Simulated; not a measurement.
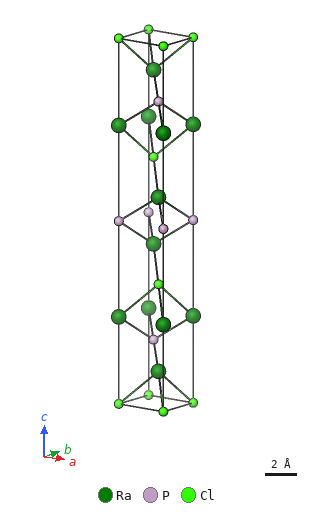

Crystalline Ra$_{2}$PCl (built on the Ba2PCl-type type) (coarse preliminary run), before the relaxation. A ball-and-stick model of the conventional cell (3 times the calculation's cell), seen slightly off an axis. Lengths and directions refer to the drawn axes.

Case: volume 42.504 Å^3/atom.

The calculation used DFT PBE, scalar-relativistic, plane waves, PAW.

Input file:
```yaml
crystal:
  lattice:
    - [2.4640937139, 1.4226451691, 8.0832033684]
    - [-2.4640937139, 1.4226451691, 8.0832033684]
    - [0.0, -2.8452903381, 8.0832033684]
  atoms:
    - { symbol: Ra, position: [0.2380975849, 0.2380975849, 0.2380975849] }
    - { symbol: Ra, position: [0.7619024151, 0.7619024151, 0.7619024151] }
    - { symbol: P, position: [0.5, 0.5, 0.5] }
    - { symbol: Cl, position: [0.0, 0.0, 0.0] }
basis:
  ecutwfc: 600
  ecutrho_ratio: 5
kpoints:
  mp_grid: { grid: [4, 4, 4] }
hamiltonian:
  xc: pbe
scf:
  occupations: { method: gaussian, width: 0.05 }
output:
  forces: true
  stress: true
  eigenvalues: true
relax:
  f_tol: 0.01
  max_steps: 40
  cell: { stress_tol: 0.1, fix: [volume] }
```

> Predict the outcome.

Over 3 accepted moves (4 points after the start) the energy falls by 0.9 meV per atom. The largest force component goes from 0.044 to 0.0023 eV/Å. The pressure goes from −1.55 to −1.55 GPa. The SCF was repeated once at an unchanged geometry on a basis and grid sized afresh for the cell, which shifted the energy by less than 0.05 meV per atom at most. The atoms keep their places relative to the cell (all moves are under 0.005 Å). The drawn cell changes at constant volume: a = b 4.928 → 4.900 Å (−0.6 %), c 24.250 → 24.526 Å (+1.1 %). The space group stays R-3m (No. 166). The run took of the order of 2.1 core-minutes on a shared host.

Final geometry:

```
CELL_PARAMETERS angstrom
2.45015 1.41460 8.17545
-2.45015 1.41460 8.17545
0.00000 -2.82919 8.17545
ATOMIC_POSITIONS crystal
Ra 0.23817 0.23817 0.23817
Ra 0.76183 0.76183 0.76183
P 0.50000 0.50000 0.50000
Cl 0.00000 0.00000 0.00000
```

The end point in the same view:

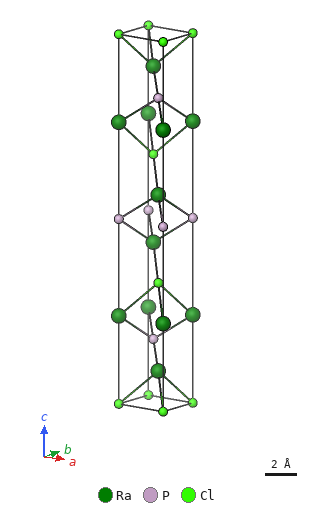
